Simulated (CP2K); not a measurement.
# 3-acetylpyridine: bond lengths and angles

3-acetylpyridine (C₇H₇NO), its geometry optimised with PBE in CP2K. Hydrogen atoms carry no label.

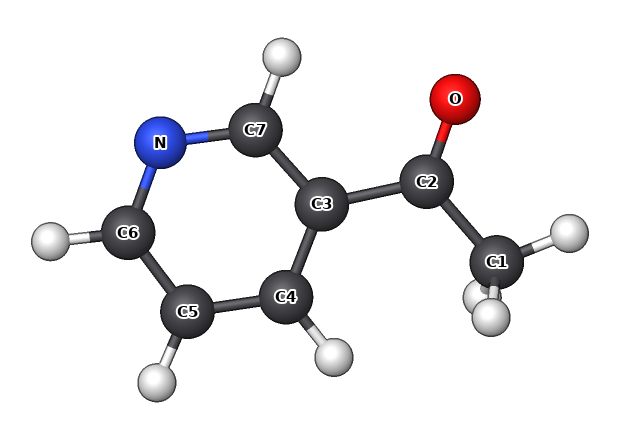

All atoms other than hydrogen lie in one plane, to within 0.02 Å. Among the bonds without hydrogen the shortest is a C–O bond with 1.231 Å, the longest a C–C bond with 1.517 Å.

| bond | length (Å) |
| --- | --- |
| C1–C2 | 1.517 |
| C2–O | 1.231 |
| C2–C3 | 1.500 |
| C3–C4 | 1.402 |
| C3–C7 | 1.408 |
| C4–C5 | 1.394 |
| C5–C6 | 1.397 |
| C6–N | 1.347 |
| N–C7 | 1.342 |

| angle | degrees |
| --- | --- |
| C1–C2–O | 120.8 |
| C1–C2–C3 | 118.5 |
| O–C2–C3 | 120.8 |
| C2–C3–C4 | 123.0 |
| C2–C3–C7 | 119.5 |
| C4–C3–C7 | 117.6 |
| C3–C4–C5 | 119.0 |
| C4–C5–C6 | 118.5 |
| C5–C6–N | 123.8 |
| C6–N–C7 | 116.8 |
| C3–C7–N | 124.2 |

Run time: 8 min on 2 threads of Arm Neoverse V1, shared host (CP2K, relaxation, PBE, C7H7NO, 16 atoms, basis TZV2P-MOLOPT).
